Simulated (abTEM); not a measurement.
# Atom columns of CsSnBr₃ along [001]: a STEM simulation

CsSnBr₃, cubic, space group Pm3̄m (No. 221), with a = 5.849 Å. Multislice simulation (abTEM) with 200 keV electrons focused to a probe of 18 mrad half-angle, through 47 Å of crystal along [001], with the atoms at rest. The potential is that of free atoms plus the change by bonding from a density by PBE in GPAW (a 450 eV cutoff and 3 × 3 × 3 k-points). The annular bright-field detector collects from 9 to 18 mrad. Symbols in the lower left quarter mark the atom columns.

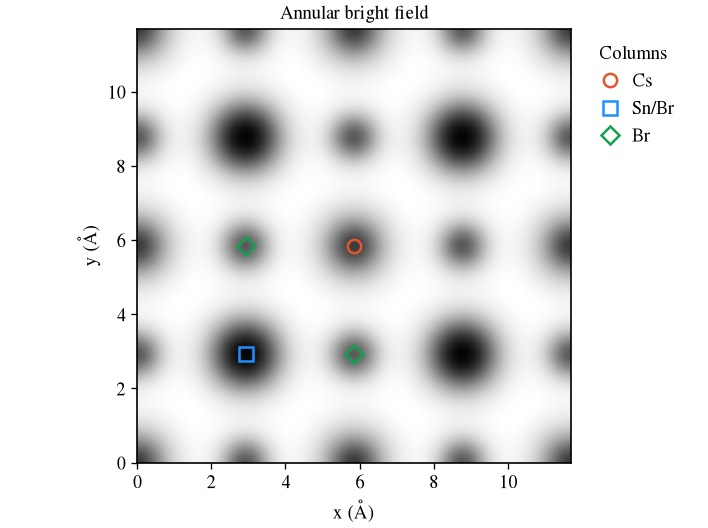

In the annular bright field atoms are dark: the Sn/Br column lies about 46 % under the open gap, Cs about 37 % and Br about 32 %. In the length of one repeat the Sn/Br column holds two atoms and the Cs column one.

Measured cost: 12 s on 1 thread of Arm Neoverse V2, shared host (abTEM, STEM image, CsSnBr3).
